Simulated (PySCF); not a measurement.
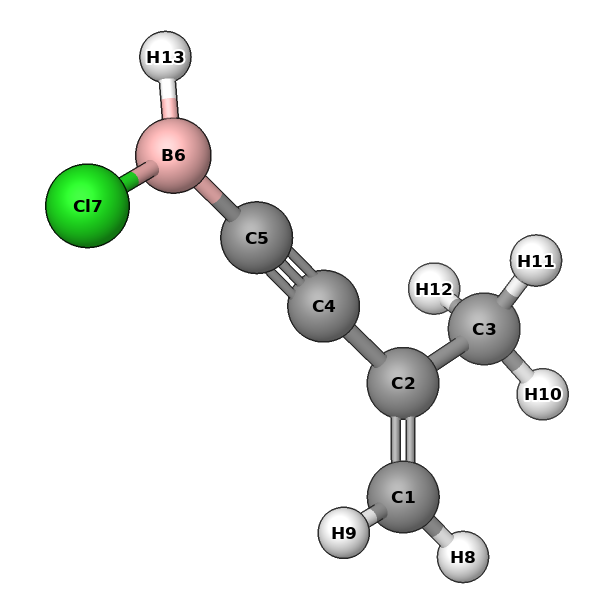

The computed structure is the end point of a GFN2-xTB optimisation. No frequency run is at hand to confirm it as a minimum. Electric field gradients from the ground-state density, B3LYP/pcJ-1 (PySCF 2.14.0), non-relativistic apart from any core potentials.

Give the largest field-gradient component, the quadrupole coupling constant and the asymmetry for 11B at B6 (Q = 40.59 mb), 35Cl at Cl7 (Q = −81.7 mb), 2H at H8 (Q = 2.86 mb), 2H at H9 (Q = 2.86 mb).

```tsv
atom	V_zz (a.u.)	e²qQ/h (MHz)	η
B6	0.420	4.01	0.59
Cl7	−1.858	35.7	0.98
H8	0.323	0.217	0.06
H9	0.321	0.216	0.06
```

The geometry is semi-empirical. Around B such bond lengths and angles can be off by a tenth of an ångström or more and by several degrees, and values that hang on the shape move with them.

Run time: the B3LYP/pcJ-1 indirect spin-spin coupling run behind this (13 atoms in its input) took 53 s on one thread of Arm Neoverse V2, with a peak memory of 1 GiB. The host was shared with other jobs.
